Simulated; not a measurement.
# C2H3OZn (doublet): what the fields show

The calculation's input:

```
crystal:
  periodic: [false, false, false]
  atoms:
    - symbol: C
      position_ang: [-0.222255, -0.308279, 0.036839]
    - symbol: C
      position_ang: [-1.443017, -0.039689, -0.445145]
    - symbol: O
      position_ang: [-2.606703, -0.596232, -0.125374]
    - symbol: Zn
      position_ang: [-2.733729, -1.966727, 1.160952]
    - symbol: H
      position_ang: [-0.059157, -1.073286, 0.800632]
    - symbol: H
      position_ang: [0.646857, 0.235211, -0.324452]
    - symbol: H
      position_ang: [-1.557328, 0.737967, -1.211794]
basis:
  gaussian:
    orbitals: def2-TZVPD
magnetization:
  spin_polarized: true
  initial_magnetization: 1
hamiltonian:
  xc: pbe0
output:
  forces: true
  orbitals: {seedname: orbitals}
```

Command:

```sh
dft run input.yaml --threads 2 --pin off --max-ram 4350MiB --events-out events.jsonl --progress --plain --runs-dir runs
```

Geometry: PBE0-D3(BJ)/pcseg-1.

Method: isolated molecule in a Gaussian basis; Kohn-Sham density functional theory, functional PBE0.

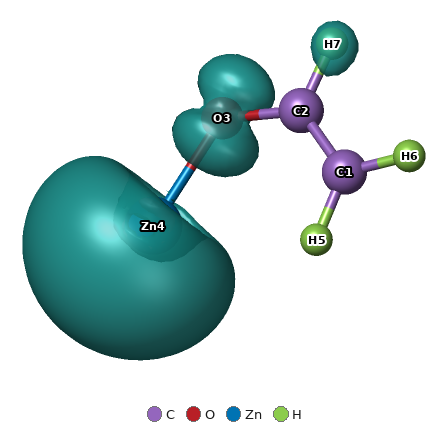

Figure 1. Isosurfaces of the spin density (α minus β) at +0.015 (teal) and −0.015 e/Å³ (pink), seen at a tilt.

### Where is the unpaired spin?

The unpaired spin (1 electron) lies mostly on Zn4 (about 0.8) and O3 (about 0.1), in electrons by Hirshfeld's partition.

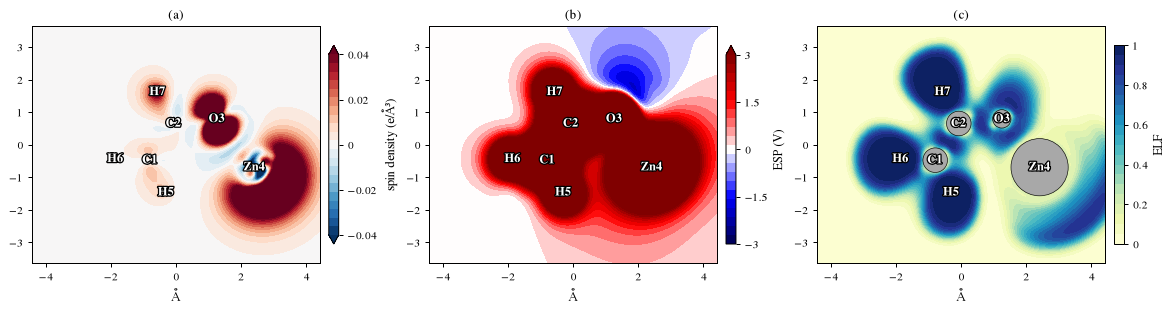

Figure 2. (a) spin density; (b) molecular electrostatic potential; (c) electron localisation function on the molecular plane. Grey discs cover the atomic cores in the ELF map.

### Interpret the plot.

- The plane passes through C, O, Zn and H nuclei.
- C–O (1.33 Å): the ELF peaks at about 0.90 between the atoms: a polar covalent bond.
- C–C (1.34 Å): the ELF peaks at about 0.90 between the atoms; a multiple bond.
- Zn–O (1.88 Å): the ELF peaks at about 0.85 in the valence shell of O, 0.6 Å from its nucleus, and is about 0.20 at the midpoint.
- C–H (1.09 Å): the ELF climbs to about 1 towards the hydrogen, as it does in any bond to H: an ordinary covalent bond to hydrogen.
- The ELF also peaks beside O3, away from the bonds: non-bonding electrons, paired or unpaired.
- In this plane, outside the dense part of the molecule, the potential is most negative (−1.9 V) near O3.

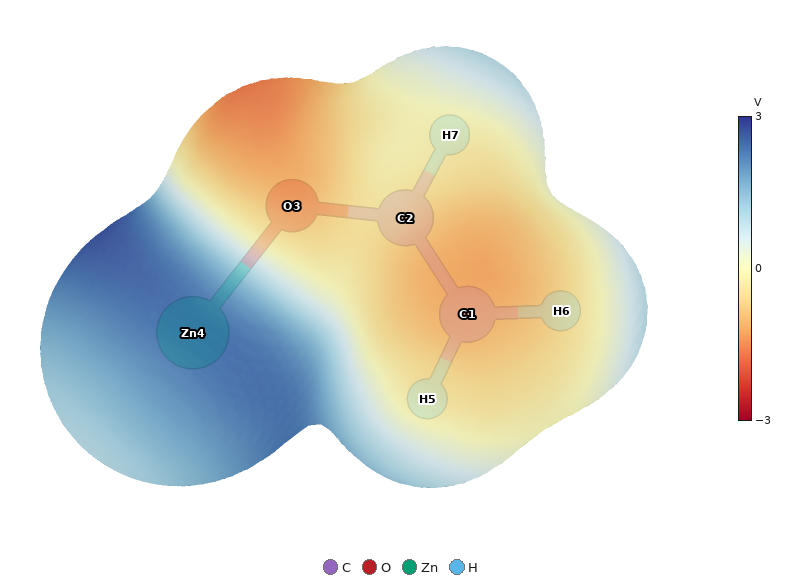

Figure 3. The molecular electrostatic potential painted on the density surface at 0.004 e/bohr³, seen across its widest extent; the colour scale runs from red (negative) to blue (positive).

### Which sites attract a positive test charge, and which a negative one?

A positive charge is drawn to the negative regions and a negative charge to the positive ones. The most negative region (about −1.6 V) lies over O3, the most positive (about +2.7 V) over Zn4. O3 is a likely acceptor of a hydrogen bond.

### What dipole moment does the calculation give?

Its dipole moment is 2.18 D.

The run behind this (7 atoms in its input) took 9 s (wall time) on 2 threads of Arm Neoverse V2. The host was shared, and the program was a development build.
